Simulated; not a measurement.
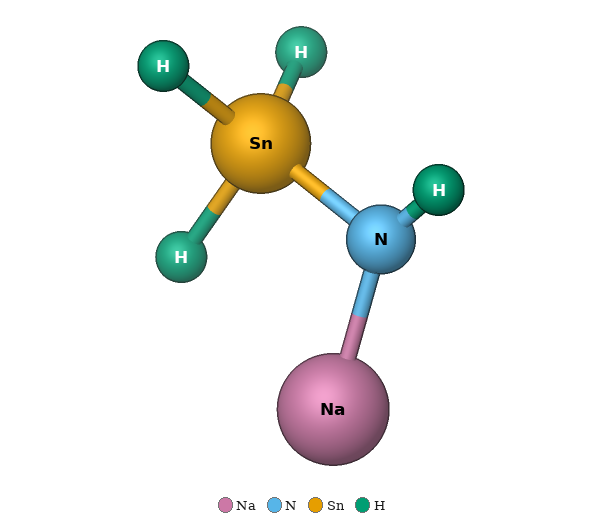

Computed geometry: PBE0-D4/def2-TZVP optimisation. No frequency run is at hand to confirm it as a minimum. Level of theory: RKS PBE0-D4/def2-TZVPP, core potentials on Sn.

### What is the HOMO energy (Kohn–Sham orbital)?

−4.92 eV.

### What is the dispersion correction?

−11.0 kJ/mol.

### What is the LUMO energy (Kohn–Sham orbital)?

−1.39 eV.

Timing: the PBE0-D4/def2-TZVPP run behind this (7 atoms in its input) took 3.9 s (wall time) on 2 threads of Intel Xeon Platinum 8259CL. The host was shared, and the program was a development build.
